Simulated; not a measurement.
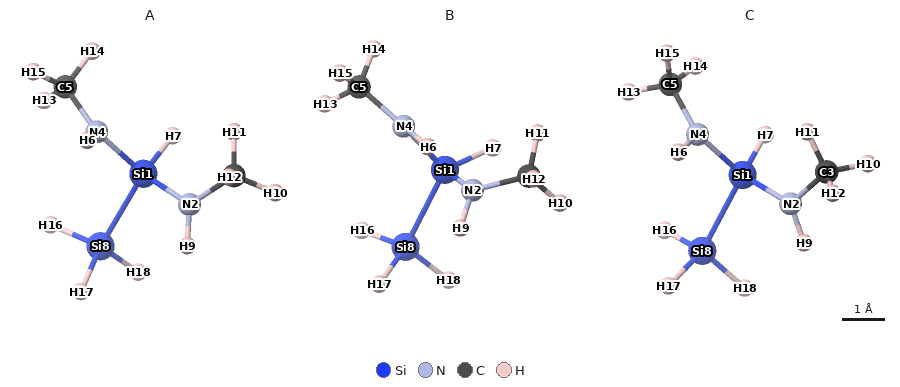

3 geometries from one relaxation of C₂H₁₂N₂Si₂ (started from a transition state, displaced along its imaginary mode), in shuffled order. A ball-and-stick model, seen at a tilt.

These are results of an electronic-structure code, RKS PBE0-D4/def2-TZVP, not measurements. (force threshold 0.005 eV/Å; at most 200 steps)

**Put them in the order of the run, from the start to the converged end.**

B, A, C. They are steps 0, 12, 47, at +36.3 kcal/mol, +2.03 kcal/mol relative to the last. H9 moves most after the best rigid fit: 1.42 Å. Largest moves by element: H 1.42 Å, N 0.66 Å, C 0.28 Å, Si 0.20 Å. Among the contacts that change: N2–H6 1.507 → 3.028 Å, Si1–H6 1.870 → 2.360 Å, N4–H6 1.136 → 1.008 Å, Si1–N2 1.782 → 1.712 Å. Bond angles that change, for instance: Si1–N4–H6 80.2° → 117.6°, C5–N4–H6 143.0° → 113.8°, N2–Si1–N4 85.4° → 108.7°. Among other motions, groups turn about N4–C5 by about 55°, Si1–N2 by about 40°. The energy falls by 36.3 kcal/mol in 43 accepted moves (47 points after the start). Largest force component: 2 eV/Å at the start, 0.0029 eV/Å at the end. The line search rejected the trial steps at points 16, 35, 37, 42 of the run, counted from 0. The forces were under the threshold at step 43 (counted from 0), but the run went on from there. The run took about 150 s of wall time on a shared GPU.

Hardware used: one NVIDIA H100 GPU, with 2 threads of AMD EPYC 7R13. The host and GPU were shared, and the program was a development build.
